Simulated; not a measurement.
# CNS radical: geometry and frequencies at several levels

Wanted for CNS radical: geometry and frequencies at several levels. Spin multiplicity 2.

Method: the levels named in each step.

### 1 The starting structure

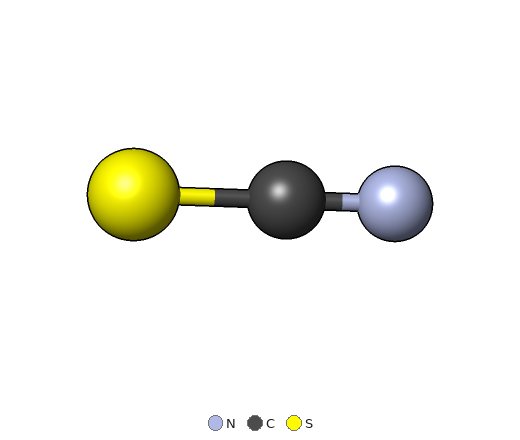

Start, viewed from a chosen angle; nitrogen light blue, carbon dark grey, sulfur yellow.

As a file:

```xyz
3

N     0.0000    0.0000   -1.3145
C     0.0000    0.0000   -0.1570
S     0.0000    0.0000    1.4715
```

### 2 A rough first relaxation, PBE-D4/def2-SVP

This run stands in another session on the same molecule. It ended at:

```xyz
3

N     0.0000    0.0000   -1.3433
C     0.0000    0.0000   -0.1443
S     0.0000    0.0000    1.4876
```

### 3 Relaxation, HF/STO-3G

Input file input.yaml:

```yaml
crystal:
  periodic: [false, false, false]
  atoms:
    - { symbol: "N", position_ang: [0.0, 0.0, -1.34328323] }
    - { symbol: C, position_ang: [0.0, 0.0, -0.14432707] }
    - { symbol: S, position_ang: [0.0, 0.0, 1.4876103] }
magnetization:
  spin_polarized: true
  initial_magnetization: 1
basis:
  gaussian: { orbitals: STO-3G }
hamiltonian:
  xc: hf
relax:
  f_tol: 0.002
  max_steps: 150
```

Run with:

```sh
dft run input.yaml --threads 2 --pin off --max-ram 5120MiB --backend cpu --events-out ev --progress --plain --runs-dir out
```

The log of the run, shortened:

```text
Warning: RAYON_NUM_THREADS=2 ignored (pool sized by the plan → 2); use --threads N
[...]
Functional definition: HF
[...]
256 factors; integrals over basis functions are off by at most 7.4e-6 eV
[...]
mean field -13178.10728383 eV, -484.2865102387 hartree, gradient 2.4e-5 eV, S^2 1.103008; 3 other end points of the search recorded, 0 dependent functions left out
[...]
reference -13178.10728383 eV, -484.2865102387 hartree; 15, 14 occupied and 4, 5 virtual orbitals, 256 factors
relax step   1: F+E_penalty+E_count = -13178.10728383 eV  Δ(F+E_penalty+E_count) = +0.000e0 eV  max|allowed force component| = 1.346e0 eV/Å  Δτ_max = 0.0000 Å  (128 SCF iters, accepted)
[...]
relax step   4: F+E_penalty+E_count = -13178.13192593 eV  Δ(F+E_penalty+E_count) = -2.685e-3 eV  max|allowed force component| = 1.803e-2 eV/Å  Δτ_max = 0.0044 Å  (39 SCF iters, accepted)
[...]
relax step   5: F+E_penalty+E_count = -13178.13192876 eV  Δ(F+E_penalty+E_count) = -2.821e-6 eV  max|allowed force component| = 3.858e-4 eV/Å  Δτ_max = 0.0002 Å  (41 SCF iters, accepted)
256 factors; integrals over basis functions are off by at most 6.9e-6 eV
[...]
mean field -13178.13192876 eV, -484.2874159231 hartree, gradient 2.1e-5 eV, S^2 1.124839; 4 other end points of the search recorded, 0 dependent functions left out
[...]
reference -13178.13192876 eV, -484.2874159231 hartree; 15, 14 occupied and 4, 5 virtual orbitals, 256 factors
Total energy: -13178.13192876 eV, -484.2874159231 hartree
Atom 0 at     0.000000    -0.000000    -1.356831 Å, force     0.000000     0.000000    -0.000386 eV/Å
Atom 1 at    -0.000000     0.000000    -0.156202 Å, force    -0.000000    -0.000000     0.000363 eV/Å
Atom 2 at     0.000000    -0.000000     1.513033 Å, force     0.000000     0.000000     0.000023 eV/Å
Dipole moment:    -0.000000     0.000000     0.504538 e Å
```

Wall time 8.7 s (2 threads of AMD EPYC (Zen 3), shared host); peak memory 0.095 GiB.

Relaxation path:

| step | E - E(step 1) (eV) | largest force component (eV/Å) |
| --- | --- | --- |
| 1 | 0.0000 | 1.3457 |
| 2 | -0.0179 | 0.6833 |
| 3 | -0.0220 | 0.6784 |
| 4 | -0.0246 | 0.0180 |
| 5 | -0.0246 | 0.0004 |

Step 1 is the start.

Before: Bond lengths: N1–C2 1.199 Å, C2–S3 1.632 Å. Angles: N1–C2–S3 180.0°.

After: Bond lengths: N1–C2 1.201 Å, C2–S3 1.669 Å. Angles: N1–C2–S3 180.0°.

### 4 Frequencies, HF/STO-3G

Input file input.yaml:

```yaml
crystal:
  periodic: [false, false, false]
  atoms:
    - { symbol: "N", position_ang: [0.0, 0.0, -1.35683124] }
    - { symbol: C, position_ang: [0.0, 0.0, -0.1562022] }
    - { symbol: S, position_ang: [0.0, 0.0, 1.51303343] }
magnetization:
  spin_polarized: true
  initial_magnetization: 1
basis:
  gaussian: { orbitals: STO-3G }
hamiltonian:
  xc: hf
phonons: {}
```

Run with:

```sh
dft run input.yaml --threads 2 --pin off --max-ram 5120MiB --backend cpu --events-out ev --progress --plain --runs-dir out
```

The log of the run, shortened:

```text
Warning: RAYON_NUM_THREADS=2 ignored (pool sized by the plan → 2); use --threads N
[...]
[... 1 set-up line as earlier in the session ...]
[...]
258 factors; integrals over basis functions are off by at most 5.4e-6 eV
[...]
mean field -13178.13193720 eV, -484.2874162334 hartree, gradient 1.8e-5 eV, S^2 1.124843; 3 other end points of the search recorded, 0 dependent functions left out
[...]
reference -13178.13193720 eV, -484.2874162334 hartree; 15, 14 occupied and 4, 5 virtual orbitals, 258 factors
[...]
258 factors; integrals over basis functions are off by at most 5.4e-6 eV
mean field -13178.13193323 eV, -484.2874160874 hartree, gradient 6.8e-6 eV, S^2 1.124853; 0 other end points of the search recorded, 0 dependent functions left out
[...]
reference -13178.13193323 eV, -484.2874160874 hartree; 15, 14 occupied and 4, 5 virtual orbitals, 258 factors
[...]
258 factors; integrals over basis functions are off by at most 5.4e-6 eV
[...]
mean field -13178.13183489 eV, -484.2874124738 hartree, gradient 6.8e-6 eV, S^2 1.125752; 0 other end points of the search recorded, 0 dependent functions left out
[...]
reference -13178.13183489 eV, -484.2874124738 hartree; 15, 14 occupied and 4, 5 virtual orbitals, 258 factors
[...]
258 factors; integrals over basis functions are off by at most 5.4e-6 eV
mean field -13178.13183410 eV, -484.2874124444 hartree, gradient 6.8e-6 eV, S^2 1.123920; 0 other end points of the search recorded, 0 dependent functions left out
[...]
reference -13178.13183410 eV, -484.2874124444 hartree; 15, 14 occupied and 4, 5 virtual orbitals, 258 factors
Total energy: -13178.13193720 eV, -484.2874162334 hartree
Atom 0 at     0.000000     0.000000    -1.356831 Å, force    -0.000000    -0.000000    -0.000442 eV/Å
Atom 1 at     0.000000     0.000000    -0.156202 Å, force     0.000000     0.000000     0.000436 eV/Å
Atom 2 at     0.000000     0.000000     1.513033 Å, force     0.000000     0.000000     0.000006 eV/Å
Dipole moment:     0.000000    -0.000000     0.504537 e Å
Vibrations: 339.62 372.81 753.78 1728.77 cm⁻¹, zero-point energy 0.198063 eV
```

Run time: 14 s. Hardware: 2 threads of AMD EPYC (Zen 3), shared host; peak memory 0.08 GiB.

Harmonic frequencies (cm⁻¹; negative: imaginary): 340, 373, 754, 1729.

### 5 Relaxation, HF/6-31G*

Input file input.yaml:

```yaml
crystal:
  periodic: [false, false, false]
  atoms:
    - { symbol: "N", position_ang: [0.0, 0.0, -1.34328323] }
    - { symbol: C, position_ang: [0.0, 0.0, -0.14432707] }
    - { symbol: S, position_ang: [0.0, 0.0, 1.4876103] }
magnetization:
  spin_polarized: true
  initial_magnetization: 1
basis:
  gaussian: { orbitals: "6-31G*" }
hamiltonian:
  xc: hf
relax:
  f_tol: 0.002
  max_steps: 150
```

Run with:

```sh
dft run input.yaml --threads 2 --pin off --max-ram 5120MiB --backend cpu --events-out ev --progress --plain --runs-dir out
```

The log of the run, shortened:

```text
Warning: RAYON_NUM_THREADS=2 ignored (pool sized by the plan → 2); use --threads N
[...]
[... 1 set-up line as earlier in the session ...]
[...]
491 factors; integrals over basis functions are off by at most 2.8e-4 eV
[...]
mean field -13327.89854414 eV, -489.7912375229 hartree, gradient 9.4e-6 eV, S^2 0.987540; 0 other end points of the search recorded, 0 dependent functions left out
[...]
reference -13327.89854414 eV, -489.7912375229 hartree; 15, 14 occupied and 34, 35 virtual orbitals, 491 factors
relax step   1: F+E_penalty+E_count = -13327.89854414 eV  Δ(F+E_penalty+E_count) = +0.000e0 eV  max|allowed force component| = 3.171e0 eV/Å  Δτ_max = 0.0000 Å  (66 SCF iters, accepted)
[...]
relax step   4: F+E_penalty+E_count = -13327.96265231 eV  Δ(F+E_penalty+E_count) = -1.159e-3 eV  max|allowed force component| = 5.541e-3 eV/Å  Δτ_max = 0.0057 Å  (38 SCF iters, accepted)
[...]
relax step   5: F+E_penalty+E_count = -13327.96265249 eV  Δ(F+E_penalty+E_count) = -1.788e-7 eV  max|allowed force component| = 1.595e-4 eV/Å  Δτ_max = 0.0000 Å  (27 SCF iters, accepted)
491 factors; integrals over basis functions are off by at most 2.5e-4 eV
[...]
mean field -13327.96265249 eV, -489.7935934615 hartree, gradient 1.1e-5 eV, S^2 0.906975; 1 other end points of the search recorded, 0 dependent functions left out
[...]
reference -13327.96265249 eV, -489.7935934615 hartree; 15, 14 occupied and 34, 35 virtual orbitals, 491 factors
Total energy: -13327.96265249 eV, -489.7935934615 hartree
Atom 0 at     0.000000     0.000000    -1.322982 Å, force    -0.000000    -0.000000     0.000137 eV/Å
Atom 1 at    -0.000000     0.000000    -0.162582 Å, force     0.000000    -0.000000    -0.000160 eV/Å
Atom 2 at     0.000000    -0.000000     1.485564 Å, force     0.000000    -0.000000     0.000023 eV/Å
Dipole moment:     0.000000     0.000000     0.507488 e Å
```

Wall time 19 s (2 threads of AMD EPYC (Zen 3), shared host); peak memory 0.1 GiB.

Step by step:

| step | energy from step 1 (eV) | largest force component (eV/Å) |
| --- | --- | --- |
| 1 | 0.0000 | 3.1705 |
| 2 | -0.0582 | 1.0597 |
| 3 | -0.0629 | 0.2690 |
| 4 | -0.0641 | 0.0055 |
| 5 | -0.0641 | 0.0002 |

Step 1 is the start.

Before: Bond lengths: N1–C2 1.199 Å, C2–S3 1.632 Å. Angles: N1–C2–S3 180.0°.

After: Bond lengths: N1–C2 1.160 Å, C2–S3 1.648 Å. Angles: N1–C2–S3 180.0°.

### 6 Frequencies, HF/6-31G*

Input file input.yaml:

```yaml
crystal:
  periodic: [false, false, false]
  atoms:
    - { symbol: "N", position_ang: [0.0, 0.0, -1.32298191] }
    - { symbol: C, position_ang: [0.0, 0.0, -0.16258179] }
    - { symbol: S, position_ang: [0.0, 0.0, 1.48556369] }
magnetization:
  spin_polarized: true
  initial_magnetization: 1
basis:
  gaussian: { orbitals: "6-31G*" }
hamiltonian:
  xc: hf
phonons: {}
```

Run with:

```sh
dft run input.yaml --threads 2 --pin off --max-ram 5120MiB --backend cpu --events-out ev --progress --plain --runs-dir out
```

The log of the run, shortened:

```text
Warning: RAYON_NUM_THREADS=2 ignored (pool sized by the plan → 2); use --threads N
[...]
[... 1 set-up line as earlier in the session ...]
[...]
489 factors; integrals over basis functions are off by at most 3.6e-4 eV
[...]
mean field -13327.96265042 eV, -489.7935933854 hartree, gradient 1.6e-5 eV, S^2 0.906975; 0 other end points of the search recorded, 0 dependent functions left out
[...]
reference -13327.96265042 eV, -489.7935933854 hartree; 15, 14 occupied and 34, 35 virtual orbitals, 489 factors
[...]
489 factors; integrals over basis functions are off by at most 3.6e-4 eV
[...]
mean field -13327.96264590 eV, -489.7935932192 hartree, gradient 3.0e-6 eV, S^2 0.906981; 0 other end points of the search recorded, 0 dependent functions left out
[...]
reference -13327.96264590 eV, -489.7935932192 hartree; 15, 14 occupied and 34, 35 virtual orbitals, 489 factors
[...]
489 factors; integrals over basis functions are off by at most 3.6e-4 eV
[...]
mean field -13327.96255593 eV, -489.7935899130 hartree, gradient 2.1e-6 eV, S^2 0.906803; 0 other end points of the search recorded, 0 dependent functions left out
[...]
reference -13327.96255593 eV, -489.7935899130 hartree; 15, 14 occupied and 34, 35 virtual orbitals, 489 factors
[...]
489 factors; integrals over basis functions are off by at most 3.6e-4 eV
mean field -13327.96255501 eV, -489.7935898791 hartree, gradient 2.8e-6 eV, S^2 0.907138; 0 other end points of the search recorded, 0 dependent functions left out
[...]
reference -13327.96255501 eV, -489.7935898791 hartree; 15, 14 occupied and 34, 35 virtual orbitals, 489 factors
Total energy: -13327.96265042 eV, -489.7935933854 hartree
Atom 0 at     0.000000     0.000000    -1.322982 Å, force    -0.000000    -0.000000     0.000131 eV/Å
Atom 1 at     0.000000     0.000000    -0.162582 Å, force     0.000000     0.000000    -0.000152 eV/Å
Atom 2 at     0.000000     0.000000     1.485564 Å, force    -0.000000     0.000000     0.000021 eV/Å
Dipole moment:    -0.000000     0.000000     0.507488 e Å
Vibrations: 359.55 442.71 755.50 2027.70 cm⁻¹, zero-point energy 0.222271 eV
```

It took 34 s on 2 threads of AMD EPYC (Zen 3), shared host; peak memory 0.1 GiB.

Harmonic frequencies (cm⁻¹; negative: imaginary): 360, 443, 756, 2028.

### 7 Relaxation, LDA/def2-SVP

Input file input.yaml:

```yaml
crystal:
  periodic: [false, false, false]
  atoms:
    - { symbol: "N", position_ang: [0.0, 0.0, -1.34328323] }
    - { symbol: C, position_ang: [0.0, 0.0, -0.14432707] }
    - { symbol: S, position_ang: [0.0, 0.0, 1.4876103] }
magnetization:
  spin_polarized: true
  initial_magnetization: 1
basis:
  gaussian: { orbitals: def2-SVP }
hamiltonian:
  xc: lda
relax:
  f_tol: 0.002
  max_steps: 150
```

Run with:

```sh
dft run input.yaml --threads 2 --pin off --max-ram 5120MiB --backend cpu --events-out ev --progress --plain --runs-dir out
```

The log of the run, shortened:

```text
Warning: RAYON_NUM_THREADS=2 ignored (pool sized by the plan → 2); use --threads N
[...]
Functional definition: SPW92
[...]
535 factors; their error is unknown
[...]
mean field -13296.20399704 eV, -488.6264844004 hartree, gradient 3.3e-5 eV, S^2 0.753795; 2 other end points of the search recorded, 0 dependent functions left out
[...]
reference -13296.20401133 eV, -488.6264849257 hartree; 15, 14 occupied and 31, 32 virtual orbitals, 535 factors
relax step   1: F+E_penalty+E_count = -13296.20399704 eV  Δ(F+E_penalty+E_count) = +0.000e0 eV  max|allowed force component| = 6.634e-1 eV/Å  Δτ_max = 0.0000 Å  (93 SCF iters, accepted)
[...]
relax step   4: F+E_penalty+E_count = -13296.20955052 eV  Δ(F+E_penalty+E_count) = -4.356e-5 eV  max|allowed force component| = 5.375e-3 eV/Å  Δτ_max = 0.0007 Å  (26 SCF iters, accepted)
[...]
relax step   5: F+E_penalty+E_count = -13296.20955067 eV  Δ(F+E_penalty+E_count) = -1.533e-7 eV  max|allowed force component| = 7.056e-4 eV/Å  Δτ_max = 0.0000 Å  (21 SCF iters, accepted)
535 factors; their error is unknown
[...]
mean field -13296.20955067 eV, -488.6266884927 hartree, gradient 9.2e-6 eV, S^2 0.753709; 2 other end points of the search recorded, 0 dependent functions left out
[...]
reference -13296.20956495 eV, -488.6266890173 hartree; 15, 14 occupied and 31, 32 virtual orbitals, 535 factors
Total energy: -13296.20956495 eV, -488.6266890173 hartree
Atom 0 at     0.000000     0.000000    -1.334717 Å, force     0.000000    -0.000000     0.000584 eV/Å
Atom 1 at    -0.000000    -0.000000    -0.141759 Å, force    -0.000000     0.000000    -0.000706 eV/Å
Atom 2 at     0.000000     0.000000     1.476476 Å, force     0.000000    -0.000000     0.000121 eV/Å
Dipole moment:     0.000000     0.000000     0.458035 e Å
```

Wall time 15 s (2 threads of AMD EPYC (Zen 3), shared host); peak memory 0.11 GiB.

The steps of the relaxation:

```csv
step,energy from step 1 (eV),largest force component (eV/Å)
1,0.0000,0.6634
2,-0.0047,0.2448
3,-0.0055,0.0908
4,-0.0056,0.0054
5,-0.0056,0.0007
```

Step 1 is the start.

Before: Bond lengths: N1–C2 1.199 Å, C2–S3 1.632 Å. Angles: N1–C2–S3 180.0°.

After: Bond lengths: N1–C2 1.193 Å, C2–S3 1.618 Å. Angles: N1–C2–S3 180.0°.

### 8 Frequencies, LDA/def2-SVP

Input file input.yaml:

```yaml
crystal:
  periodic: [false, false, false]
  atoms:
    - { symbol: "N", position_ang: [0.0, 0.0, -1.33471673] }
    - { symbol: C, position_ang: [0.0, 0.0, -0.14175927] }
    - { symbol: S, position_ang: [0.0, 0.0, 1.476476] }
magnetization:
  spin_polarized: true
  initial_magnetization: 1
basis:
  gaussian: { orbitals: def2-SVP }
hamiltonian:
  xc: lda
phonons: {}
```

Run with:

```sh
dft run input.yaml --threads 2 --pin off --max-ram 5120MiB --backend cpu --events-out ev --progress --plain --runs-dir out
```

The log of the run, shortened:

```text
Warning: RAYON_NUM_THREADS=2 ignored (pool sized by the plan → 2); use --threads N
[...]
[... 1 set-up line as earlier in the session ...]
[...]
535 factors; their error is unknown
[...]
mean field -13296.20955067 eV, -488.6266884927 hartree, gradient 2.1e-5 eV, S^2 0.753709; 1 other end points of the search recorded, 0 dependent functions left out
[...]
reference -13296.20956495 eV, -488.6266890174 hartree; 15, 14 occupied and 31, 32 virtual orbitals, 535 factors
[...]
535 factors; their error is unknown
[...]
mean field -13296.20954428 eV, -488.6266882577 hartree, gradient 1.4e-6 eV, S^2 0.753709; 0 other end points of the search recorded, 0 dependent functions left out
[...]
reference -13296.20955855 eV, -488.6266887823 hartree; 15, 14 occupied and 31, 32 virtual orbitals, 535 factors
[...]
535 factors; their error is unknown
[...]
mean field -13296.20944131 eV, -488.6266844738 hartree, gradient 2.6e-6 eV, S^2 0.753703; 0 other end points of the search recorded, 0 dependent functions left out
[...]
reference -13296.20945559 eV, -488.6266849986 hartree; 15, 14 occupied and 31, 32 virtual orbitals, 535 factors
[...]
535 factors; their error is unknown
[...]
mean field -13296.20943983 eV, -488.6266844194 hartree, gradient 2.6e-6 eV, S^2 0.753716; 0 other end points of the search recorded, 0 dependent functions left out
[...]
reference -13296.20945410 eV, -488.6266849439 hartree; 15, 14 occupied and 31, 32 virtual orbitals, 535 factors
Total energy: -13296.20956495 eV, -488.6266890174 hartree
Atom 0 at     0.000000     0.000000    -1.334717 Å, force     0.000000    -0.000000     0.000591 eV/Å
Atom 1 at     0.000000     0.000000    -0.141759 Å, force    -0.000000    -0.000000    -0.000715 eV/Å
Atom 2 at     0.000000     0.000000     1.476476 Å, force     0.000000     0.000000     0.000123 eV/Å
Dipole moment:     0.000000     0.000000     0.458035 e Å
Vibrations: 364.68 434.67 799.65 2005.93 cm⁻¹, zero-point energy 0.223478 eV
```

Wall time 24 s (2 threads of AMD EPYC (Zen 3), shared host); peak memory 0.1 GiB.

Harmonic frequencies (cm⁻¹; negative: imaginary): 365, 435, 800, 2006.

### 9 Relaxation, PBE-D4/def2-SVP

Input file input.yaml:

```yaml
crystal:
  periodic: [false, false, false]
  atoms:
    - { symbol: "N", position_ang: [0.0, 0.0, -1.34328323] }
    - { symbol: C, position_ang: [0.0, 0.0, -0.14432707] }
    - { symbol: S, position_ang: [0.0, 0.0, 1.4876103] }
magnetization:
  spin_polarized: true
  initial_magnetization: 1
basis:
  gaussian: { orbitals: def2-SVP }
hamiltonian:
  xc: pbe
  dispersion: d4
relax:
  f_tol: 0.002
  max_steps: 150
```

Run with:

```sh
dft run input.yaml --threads 2 --pin off --max-ram 5120MiB --backend cpu --events-out ev --progress --plain --runs-dir out
```

The log of the run, shortened:

```text
Warning: RAYON_NUM_THREADS=2 ignored (pool sized by the plan → 2); use --threads N
[...]
Functional definition: PBE
[...]
535 factors; their error is unknown
[...]
mean field -13347.64166428 eV, -490.5167838060 hartree, gradient 5.0e-5 eV, S^2 0.757584; 1 other end points of the search recorded, 0 dependent functions left out
[...]
reference -13347.64167953 eV, -490.5167843664 hartree; 15, 14 occupied and 31, 32 virtual orbitals, 535 factors
relax step   1: F+E_penalty+E_count = -13347.69263318 eV  Δ(F+E_penalty+E_count) = +0.000e0 eV  max|allowed force component| = 1.648e-2 eV/Å  Δτ_max = 0.0000 Å  (51 SCF iters, accepted)
[...]
relax step   2: F+E_penalty+E_count = -13347.69263592 eV  Δ(F+E_penalty+E_count) = -2.741e-6 eV  max|allowed force component| = 1.083e-2 eV/Å  Δτ_max = 0.0001 Å  (22 SCF iters, accepted)
[...]
relax step   3: F+E_penalty+E_count = -13347.69263735 eV  Δ(F+E_penalty+E_count) = -1.433e-6 eV  max|allowed force component| = 1.763e-3 eV/Å  Δτ_max = 0.0002 Å  (23 SCF iters, accepted)
535 factors; their error is unknown
mean field -13347.64167156 eV, -490.5167840735 hartree, gradient 1.6e-5 eV, S^2 0.757581; 2 other end points of the search recorded, 0 dependent functions left out
[...]
reference -13347.64168681 eV, -490.5167846339 hartree; 15, 14 occupied and 31, 32 virtual orbitals, 535 factors
Total energy: -13347.69265260 eV, -490.5186575920 hartree
Atom 0 at    -0.000000     0.000000    -1.343447 Å, force     0.000000    -0.000000     0.001599 eV/Å
Atom 1 at     0.000000    -0.000000    -0.144496 Å, force    -0.000000     0.000000    -0.001763 eV/Å
Atom 2 at    -0.000000     0.000000     1.487943 Å, force     0.000000    -0.000000     0.000164 eV/Å
Dipole moment:     0.000000    -0.000000     0.445691 e Å
```

It took 11 s on 2 threads of AMD EPYC (Zen 3), shared host; peak memory 0.12 GiB.

The steps of the relaxation:

| step | E - E(step 1) (eV) | largest force component (eV/Å) |
| --- | --- | --- |
| 1 | 0.0000 | 0.0165 |
| 2 | 0.0000 | 0.0108 |
| 3 | 0.0000 | 0.0018 |

Step 1 is the start.

Before: Bond lengths: N1–C2 1.199 Å, C2–S3 1.632 Å. Angles: N1–C2–S3 180.0°.

After: Bond lengths: N1–C2 1.199 Å, C2–S3 1.632 Å. Angles: N1–C2–S3 180.0°.

(Continued in part 2 of 2.)
